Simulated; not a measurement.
# Electron–phonon scattering in Mo2W in the C11b ordering, part 2 of 4

Question: is the lattice of Mo2W in the C11b ordering stable, and if so, what are its coupling constant and resistivity?

DFT PBEsol, scalar-relativistic, plane waves, PAW.

So far. Step 2 (Relaxing cell and atoms): The largest force is now 8.9e-4 eV/Å and the largest stress component 0.024 GPa. Step 3 (Relaxing tightly for phonons): The largest force is now 1.3e-4 eV/Å and the largest stress component 8.4e-4 GPa, small enough for phonons. The relaxed cell has a = 3.138, c = 9.408 Å (conventional setting).

The structure was built from a prototype and need not be the compound's stable phase.

**4. Phonons by linear response: q 2×2×2, k 6×6×6**

Couplings are defined for a stable lattice alone, so phonons come first.

File input.yaml:

```yaml
crystal:
  lattice:
    - [3.1378279071, 0.0, 0.0]
    - [0.0, 3.1378279071, 0.0]
    - [1.5689139536, 1.5689139536, 4.7038698753]
  atoms:
    - { symbol: W, position: [0.0, 0.0, 0.0] }
    - { symbol: Mo, position: [0.6666827701, 0.6666827701, 0.6666344598] }
    - { symbol: Mo, position: [0.3333172299, 0.3333172299, 0.3333655402] }
kpoints:
  mp_grid: { grid: [6, 6, 6] }
hamiltonian:
  xc: pbesol
scf:
  occupations: { method: methfessel_paxton, width: 0.2 }
output:
  eigenvalues: true
phonons:
  method: dfpt
  qmesh: [2, 2, 2]
  temperatures: { t_max: 1000, t_step: 50 }
  qpath:
    path:
      - [[0.0, 0.0, 0.0], [0.5, 0.5, 0.5], [0.5, 0.5, 0.75], [0.5, 0.0, 0.5], [0.0, 0.0, 0.0], [0.0, 0.0, 0.5], [0.44437658, 0.0, 0.72218829]]
      - [[0.55562342, 0.0, 0.27781171], [0.0, 0.0, 0.0]]
      - [[0.5, 0.5, 0.5], [0.55562342, 0.44437658, 0.5]]
      - [[0.44437658, 0.44437658, 0.94437658], [0.0, 0.0, 0.5]]
    npoints: 10
```

The run is started by

```console
$ dft run input.yaml --threads 4 --pin off --max-ram 8192MiB --backend cpu --events-out ev --progress --plain --runs-dir out
```

Numbers of over 12 decimals in the logs are rounded to 6 here.

The log of the run:

```text
Warning: phonons: the dynamical matrix that this run interpolates holds no multipole term above the dipole-dipole one, and a site of this crystal is no centre of inversion, so its interpolated transverse optical and acoustic branches and sound speeds can stay off near Gamma, and the density of states and the thermodynamics with them. What a run solves at a wave vector of phonons.qpoints, Gamma apart, where the deck admits one, is free of this, and under fd what a larger phonons.supercell samples
[...]
Crystal: 3 atoms, lattice volume = 46.314 Å³
Basis set: ecut = 420 eV, 915 PW (Γ), exchange–correlation on 72×72×72 points (8 copies of the dense FFT grid, shifted against one another)
Bands: 26, of which v1, the nominal top of the filled ones, is band 21 counted from 1 (20 counted from 0)
Symmetry: 16 space group operations
k-points: 30 of 216
[...]
SCF iter   1: F=—  HF=-20051.529614 eV  |F-HF|=—  |Δ(HF+E_count)|=         —  Δρ=4.86e-3  dr2=9.24e-3  ethr=1.77e-3  ⟨swp⟩=5.0  Hψ=3212  notcnv=0
[...]
SCF iter   8: F=-20051.527439 eV  HF=-20051.527439 eV  |F-HF|=7.28e-12  |Δ(HF+E_count)|=  8.37e-11  S|Δr|=    0.00e0  Δρ=1.32e-7  dr2=2.67e-12  ethr=1.00e-12  ⟨swp⟩=5.6  Hψ=3592  notcnv=0
SCF 1 converged in 8 iterations: F = -20051.527439 eV  dr2 = 2.67e-12
[...]
SCF iter   1: F=—  HF=-20051.527439 eV  |F-HF|=—  |Δ(HF+E_count)|=         —  Δρ=2.67e-7  dr2=2.96e-11  ethr=5.93e-9  ⟨swp⟩=3.9  Hψ=5687  notcnv=0
eigensolver tolerance schedule: the retry pair's looser diagonalisation over-reported the residual by 84098.15 of it (diagonalisation noise at 0.19 of the residual, at the tolerance the schedule requests for it); recorded, not acted on — ethr = c·dr2/N_el stays at c = 1.0e-1
[...]
SCF iter   2: F=—  HF=-20051.527439 eV  |F-HF|=—  |Δ(HF+E_count)|=   5.14e-8  S|Δr|=    0.00e0  Δρ=1.70e-7  dr2=1.51e-11  ethr=1.00e-12  ⟨swp⟩=3.0  Hψ=1586  notcnv=0
SCF iter   3: F=-20051.527439 eV  HF=-20051.527439 eV  |F-HF|=7.28e-12  |Δ(HF+E_count)|=  1.09e-11  S|Δr|=    0.00e0  Δρ=9.33e-8  dr2=3.88e-12  ethr=1.00e-12  ⟨swp⟩=2.5  Hψ=1629  notcnv=0
SCF 2 converged in 3 iterations: F = -20051.527439 eV  dr2 = 3.88e-12
phonons: the bands overlap, so this run is a metal and interpolates without the dipole-dipole term. If the crystal is really an insulator or semiconductor, its LO-TO splitting is missing
NSCF: frozen V_eff on 30 k-points
[...]
DFPT response loops at q = (0, 0, 0) (fractional): preconditioner auto → Kerker (q_TF=auto, 2.684 Å⁻¹) (partly filled bands, converged f_vac=0.000); β = 1.00, the filter's whole step (`scf.mixing.beta` (0.50) is not read by the response loops under this deck's `scf.mixing.preconditioner`; to damp them name `kerker` or `kerker_dos`, under which they read `scf.mixing.beta`, and type it under 1.00, their step now; both keys bind the ground state too); Broyden in place of MSR1
[...]
SCF converged after 8 iterations
Stability not checked: this state was not tested for a lower state beside it, because cold or Methfessel-Paxton smearing, or corrected tetrahedra, fill the levels in a way that the test cannot read (fill_not_monotonic; see scf.lower_state_search)
Free energy (F): -20051.527439 eV
[...]
Internal energy: -20051.529690 eV  (E = F + TS)
E sigma→0 (E₀):  -20051.528002 eV
Entropy (-TS):   0.002251 eV (0.750 meV/atom)
Fermi energy:    21.909067 eV
[...]
--- Band table (eV; the first three rows and the last of 30) ---
  k-point 0: bands = [... 17 lower, 20.5325, 20.5372, 20.5372, 22.5137, 22.5137, 22.8979, 22.8979, 23.7366, ... 1 higher]
  k-point 1: bands = [... 17 lower, 20.5152, 20.5152, 20.6605, 21.6701, 21.6701, 23.3648, 23.4208, 23.8696, ... 1 higher]
  k-point 2: bands = [... 17 lower, 20.5010, 20.5010, 21.0016, 21.0016, 21.0374, 22.3429, 22.4780, 24.2230, ... 1 higher]
  k-point 29: bands = [... 17 lower, 19.0115, 19.4621, 21.4886, 22.6431, 23.8042, 23.9999, 24.2771, 24.3432, ... 1 higher]
--- Phonons (Γ-DFPT): 4 representative perturbations + reference (Σ response iterations 12) ---
  ASR residual: 1.588e-4 → 0.000e0 eV/Å²; symmetrization residual: 2.044e-5 eV/Å²
  ASR residual per site (eV/Å²): 1.59e-4 1.12e-4 1.12e-4
  Γ frequencies (cm⁻¹): 0.00 0.00 0.00 150.55 150.55 176.33 176.33 217.98 261.13
--- Phonons (arbitrary-q DFPT): 4 irreducible q on the 2×2×2 mesh ---
  q = [0.0000, 0.0000, 0.0000] (star 1, of the zone-centre solve; hermiticity 2.49e-6, symmetrization 7.57e-11): -0.00 -0.00 0.00 150.55 150.55 176.33 176.33 217.98 261.13
  q = [0.0000, 0.0000, -0.5000] (star 1, 4 solved perturbations in 152 linear systems a pass and spin channel, the states on 46 of 216 k-point pairs; hermiticity 3.86e-5, symmetrization 2.82e-5): 89.21 89.21 115.84 115.84 118.70 176.72 176.72 180.34 217.34
  q = [0.0000, -0.5000, 0.0000] (star 4, 6 solved perturbations on 68 of 216 k-point pairs; hermiticity 9.83e-7, symmetrization 5.62e-11): 104.66 128.96 155.46 166.86 174.50 174.88 236.05 263.24 275.18
[...]
sum rule: each row above includes the acoustic sum rule's correction from the zone centre's row sums; it moved no ω² by more than (0.56 cm⁻¹)²
  mesh force constants: q→R imaginary residual 2.31e-17; ASR residual 1.588e-4 → 0.000e0 eV/Å²; symmetrization residual 2.665e-14 eV/Å²
  interpolated dispersion: 94 rows × 9 modes
  density of states and harmonic sums: on the 22×22×14 q-mesh, interpolated from the force constants of a 2×2×2 supercell (no non-analytic term)
  largest difference from the sums on the solved wave vectors: F 6.04e-2 eV, S 9.27e-5 and C_V 3.23e-5 eV/K
  zero-point energy: 0.102208 eV/cell   skipped modes (ω ≤ 0): 3   left out of the sums: 4.92e-5 of the cell's modes: C_V's classical limit lies that fraction below 3 k_B per atom; for a crystal, a wire or a layer, F and S can be off by more, and a phonons.interpolated_qmesh denser along its periods is the remedy for the sampling
```

Run time: 33 s. Hardware: 4 threads of Arm Neoverse V1, shared host; peak memory 0.63 GiB.

Reading the cycles: dr2 is the Hartree energy of the density residual (eV), the measure of convergence; HF is the Harris–Foulkes estimate of the energy, which meets the free energy F at convergence.

This step gave:

* zero point energy: 0.1022 eV/cell
* share of imaginary modes in the plain interpolation between solved wavevectors: 0
* highest frequency, solved or plainly interpolated: 275.2 cm⁻¹
* Debye temperature (second moment): 353 K

Solved on the 2×2×2 mesh alone; all other wavevectors are interpolated. The phonon branches at the labelled points (cm⁻¹):

```
     point  branch 1  branch 2  branch 3  branch 4  branch 5  branch 6  branch 7  branch 8  branch 9
         Γ         0         0         0       150       150       176       176       218       261
         X       143       162       165       204       220       234       236       248       271
         P       150       164       164       192       224       224       240       262       262
         N       105       129       156       167       174       175       236       263       275
         Γ         0         0         0       150       150       176       176       218       261
         M        89        89       116       116       119       177       177       180       217
         S       103       126       145       168       176       180       234       263       268
jump to S0       103       126       145       168       176       180       234       263       268
         Γ         0         0         0       150       150       176       176       218       261
 jump to X       143       162       165       204       220       234       236       248       271
         R       142       161       164       201       218       227       240       247       269
 jump to G       142       161       164       201       218       227       240       247       269
         M        89        89       116       116       119       177       177       180       217
```

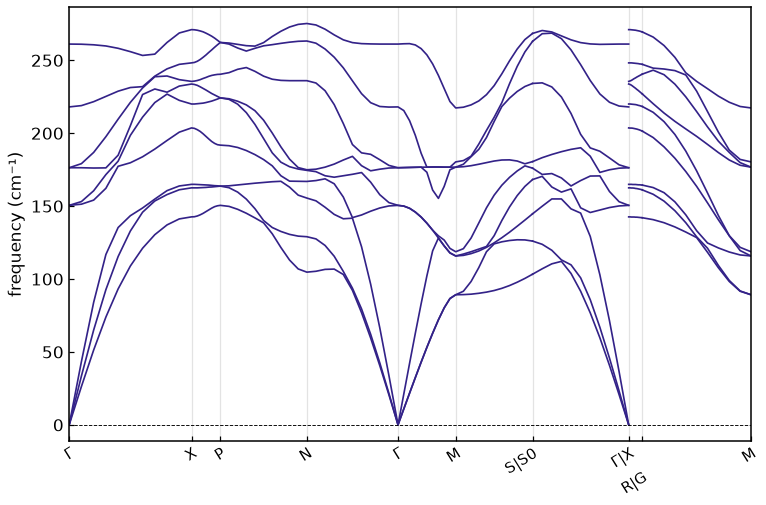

Phonon branches along the path.

Lowest modes at the softest wavevector of the mesh. The modes at q = (0.000, 0.000, 0.500) (shares of kinetic energy by element, %):

```
mode  frequency (cm⁻¹)  W %  Mo %
   1              89.2   86    14
   2              89.2   86    14
   3             115.8    0   100
   4             115.8    0   100
   5             118.7   61    39
   6             176.7   14    86
```

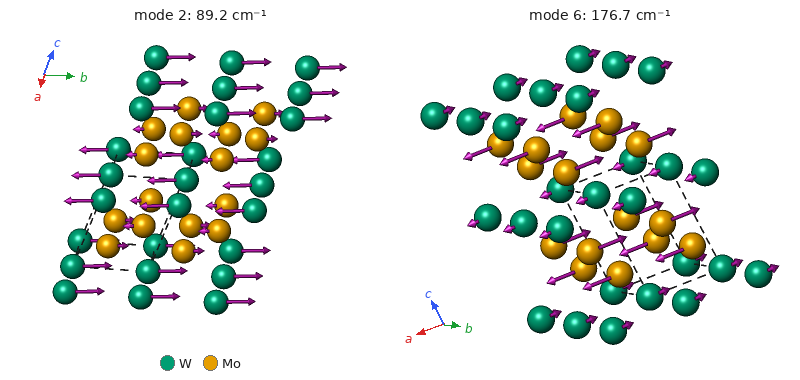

Displacement patterns of modes 2 and 6 at q = (0.000, 0.000, 0.500); arrows are exaggerated. 2×2×2 cells are drawn. The axes are those of the cell as run, not the conventional ones. Some periodic images of atoms are drawn too.

Among the solved wavevectors the lowest mode, translations apart, is 89.2 cm⁻¹, so these are real on this k mesh.

**5. Resistivity: q 2×2×2, k 6×6×6, scattering 8×8×8**

The cheapest meshes give a first estimate and the cost of a run.

Changes to input.yaml since step 4:

```diff
@@ -28 +28,5 @@
     npoints: 10
+  electrical_resistivity:
+    mesh: [8, 8, 8]
+    temperatures: [20.0, 50.0, 77.0, 100.0, 150.0, 200.0, 300.0, 400.0, 600.0, 800.0]
+  electron_occupations: "off"
```

The log of the run:

```text
[...]
Crystal: 3 atoms, lattice volume = 46.314 Å³
Basis set: ecut = 420 eV, 915 PW (Γ), exchange–correlation on 72×72×72 points (8 copies of the dense FFT grid, shifted against one another)
Bands: 26, of which v1, the nominal top of the filled ones, is band 21 counted from 1 (20 counted from 0)
Symmetry: 16 space group operations
k-points: 30 of 216
[...]
SCF iter   1: F=—  HF=-20051.529614 eV  |F-HF|=—  |Δ(HF+E_count)|=         —  Δρ=4.86e-3  dr2=9.24e-3  ethr=1.77e-3  ⟨swp⟩=5.0  Hψ=3212  notcnv=0
[...]
SCF iter   8: F=-20051.527439 eV  HF=-20051.527439 eV  |F-HF|=7.28e-12  |Δ(HF+E_count)|=  8.37e-11  S|Δr|=    0.00e0  Δρ=1.32e-7  dr2=2.67e-12  ethr=1.00e-12  ⟨swp⟩=5.6  Hψ=3592  notcnv=0
SCF 1 converged in 8 iterations: F = -20051.527439 eV  dr2 = 2.67e-12
[...]
SCF iter   3: F=-20051.527439 eV  HF=-20051.527439 eV  |F-HF|=7.28e-12  |Δ(HF+E_count)|=  1.09e-11  S|Δr|=    0.00e0  Δρ=9.33e-8  dr2=3.88e-12  ethr=1.00e-12  ⟨swp⟩=2.5  Hψ=1629  notcnv=0
SCF 2 converged in 3 iterations: F = -20051.527439 eV  dr2 = 3.88e-12
[...]
SCF iter   1: F=—  HF=-20051.529614 eV  |F-HF|=—  |Δ(HF+E_count)|=         —  Δρ=4.86e-3  dr2=9.24e-3  ethr=1.77e-3  ⟨swp⟩=5.0  Hψ=3212  notcnv=0
[...]
SCF iter   8: F=-20051.527439 eV  HF=-20051.527439 eV  |F-HF|=7.28e-12  |Δ(HF+E_count)|=  8.37e-11  S|Δr|=    0.00e0  Δρ=1.32e-7  dr2=2.67e-12  ethr=1.00e-12  ⟨swp⟩=2.0  Hψ=2190  notcnv=0
SCF 3 converged in 8 iterations: F = -20051.527439 eV  dr2 = 2.67e-12
[...]
SCF converged after 8 iterations
[...]
Free energy (F): -20051.527439 eV
[...]
Internal energy: -20051.529690 eV  (E = F + TS)
E sigma→0 (E₀):  -20051.528002 eV
Entropy (-TS):   0.002251 eV (0.750 meV/atom)
Fermi energy:    21.909067 eV
[...]
--- Band table (eV; the first three rows and the last of 30) ---
  k-point 0: bands = [... 17 lower, 20.5325, 20.5372, 20.5372, 22.5137, 22.5137, 22.8979, 22.8979, 23.7366, ... 1 higher]
  k-point 1: bands = [... 17 lower, 20.5152, 20.5152, 20.6605, 21.6701, 21.6701, 23.3648, 23.4208, 23.8696, ... 1 higher]
  k-point 2: bands = [... 17 lower, 20.5010, 20.5010, 21.0016, 21.0016, 21.0374, 22.3429, 22.4780, 24.2230, ... 1 higher]
  k-point 29: bands = [... 17 lower, 19.0115, 19.4621, 21.4886, 22.6431, 23.8042, 23.9999, 24.2771, 24.3432, ... 1 higher]
[...]
ASR residual: 1.246e-4 → 0.000e0 eV/Å²; symmetrization residual: 3.564e-8 eV/Å²
  ASR residual per site (eV/Å²): 1.25e-4 8.40e-5 8.40e-5
  Γ frequencies (cm⁻¹): 0.00 0.00 0.00 150.55 150.55 176.33 176.33 217.98 261.13
--- Phonons (arbitrary-q DFPT): 4 irreducible q on the 2×2×2 mesh ---
[...]
interpolated dispersion: 94 rows × 9 modes
[...]
--- Electrical resistivity: potentials and phonons of a 2×2×2 supercell ---
  scattering by harmonic phonons alone, with no dipole-dipole term; scattering by other electrons, impurities, surfaces and spin disorder is left out, and so is spin–orbit coupling
  the resistivity is that of a variational response, whose dependence on the energy is improved iteratively
  at the Fermi level of each mesh (of a tensor a third of its trace):
           mesh   spin    states/(eV spin)  plasma energy (eV)         λ      λ_tr    ħω_log (meV)
          8×8×8                     0.8614              8.0119    0.4623    0.4311          20.694
          4×4×4                     0.7440              6.1418    0.4170    0.4140          20.773
  resistivity on the deck's mesh, µΩ·cm:
     T (K)       trace/3  mesh converged            xx            yy            zz    lowest order   relaxation time
     20.00     1.5913e-3              no     1.5243e-3     1.5243e-3     1.7254e-3       3.2033e-3         2.1523e-3
     50.00     1.8034e-1              no     1.7518e-1     1.7518e-1     1.9067e-1       2.7726e-1         1.9478e-1
     77.00     7.3529e-1              no     7.1416e-1     7.1416e-1     7.7753e-1       9.4218e-1         7.8627e-1
    100.00      1.3815e0              no      1.3436e0      1.3436e0      1.4572e0        1.6355e0          1.4731e0
    150.00      2.8918e0              no      2.8195e0      2.8195e0      3.0365e0        3.1970e0          3.0723e0
    200.00      4.3517e0              no      4.2475e0      4.2475e0      4.5600e0        4.7185e0          4.6147e0
    300.00      7.1070e0              no      6.9399e0      6.9399e0      7.4412e0        7.6534e0          7.5244e0
    400.00      9.7502e0              no      9.5180e0      9.5180e0      1.0215e1        1.0520e1          1.0317e1
    600.00      1.4861e1              no      1.4496e1      1.4496e1      1.5591e1        1.6165e1          1.5719e1
    800.00      1.9788e1              no      1.9294e1      1.9294e1      2.0776e1        2.1736e1          2.0930e1
  mean free path at 20 K (of a tensor a third of its trace): 56641 nm by what each carries, 41950 by the Fermi surface alone
  Hall coefficient in a weak field at 20 K (a third of the trace): 1.486e-10 m³/C (how far it moves between the two finest meshes is not known); by each state's relaxation time: 1.700e-10 m³/C; by a constant relaxation time: 7.919e-11 m³/C
[...]
the resistivity times a path that all electrons share, by the Fermi surface of the deck's mesh alone (a third of the trace): 6.655e-16 Ω·m²
  not converged in the mesh (λ; λ_tr; the resistivity at 20 K by 30.39 %; the resistivity at 50 K by 94.47 %; the resistivity at 77 K by 95.62 %; the resistivity at 100 K by 94.52 %; the resistivity at 150 K by 93.21 %; the resistivity at 200 K by 93.57 %; the resistivity at 300 K by 96.44 %; the resistivity at 400 K by 99.06 %; the resistivity at 600 K by 102.46 %; the resistivity at 800 K by 105.75 %): between neig [...]
  vibrations of 8 cells: unjudged by the run; compare a larger repeat
  the changes of the potential over all sites missed a rigid shift's by 0.00 % (the site terms' by 0.02 %)
  between the force constants' wavevectors the phonons are obtained by Fourier interpolation alone: phonons.electron_occupations is off
```

Run time: 83 s. Hardware: 4 threads; peak memory 0.71 GiB.

Numbers from this step:

```
resistivity at 300 K                 : 7.107 μΩ cm, mean of the axes
coupling constant λ                  : 0.4623
density of states at the Fermi level : 0.8614 states/eV a spin and cell
log mean phonon energy ħω_log        : 20.69 meV
transport coupling constant λ_tr     : 0.4209, 0.4209, 0.4515 (xx, yy, zz)
Drude plasma energy                  : 8.036, 8.036, 7.963 eV (xx, yy, zz)
resistivity times mean free path     : 6.626, 6.626, 6.713 × 10⁻¹⁶ Ω m² (xx, yy, zz)
second-moment phonon energy ħω₂      : 22.31 meV, from the broadened α²F curve
```

The Eliashberg function α²F has structure finer than the step of the table below, so its rows give means over 2 meV, whole bins alone (the curve runs from 0.133 to 34.0 meV). Peaks (meV: height): α²F 15.9: 0.319, 22.5: 0.482, 28.9: 0.230, 32.4: 0.471; α²F tr 15.9: 0.292, 22.5: 0.443, 29.2: 0.243, 32.4: 0.435.

Table of Eliashberg function α²F by phonon energy; means over each step:

```csv
phonon energy (meV),α²F,α²F tr
2,1.7e-5,0
4,3.5e-4,1.0e-4
6,0.00160,6.4e-4
8,0.00406,0.00245
10,0.0103,0.00796
12,0.0382,0.0302
14,0.120,0.0987
16,0.218,0.210
18,0.227,0.207
20,0.295,0.267
22,0.426,0.399
24,0.317,0.306
26,0.163,0.163
28,0.171,0.173
30,0.185,0.191
32,0.277,0.269
```

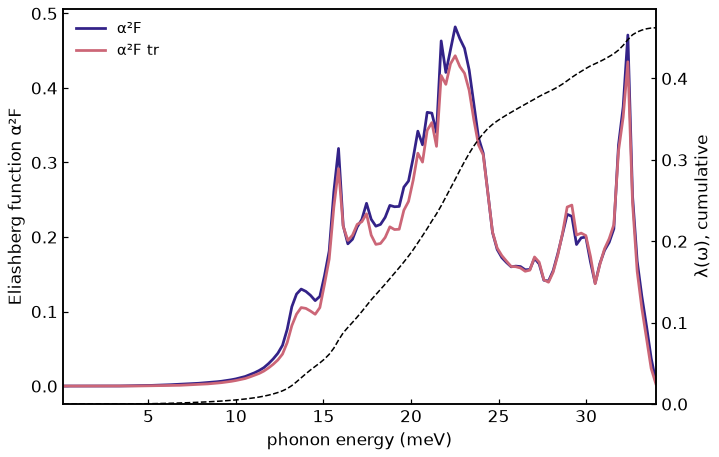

Eliashberg function α²F against phonon energy. The dashed line is the running λ.

By its own test the run is not converged in the mesh. λ = 0.462 and 7.11 μΩ cm at 300 K. The run's own test puts 96 % between its two finest meshes on the component of the resistivity at 300 K that moves most, so it is not converged. By the run's own test λ moves by 10 % between its two finest scattering meshes.

(Part 2 of 4 ends here.)

[Logs are printed without paths, hosts, clocks, repeated set-up lines and the standing remarks that a program may print on its own settings, such as how far it seeks lower states.]

[Hosts, paths, dates, database ids (printed as entryN), source tags and the programs' standing remarks are cut or masked in the printed files.]
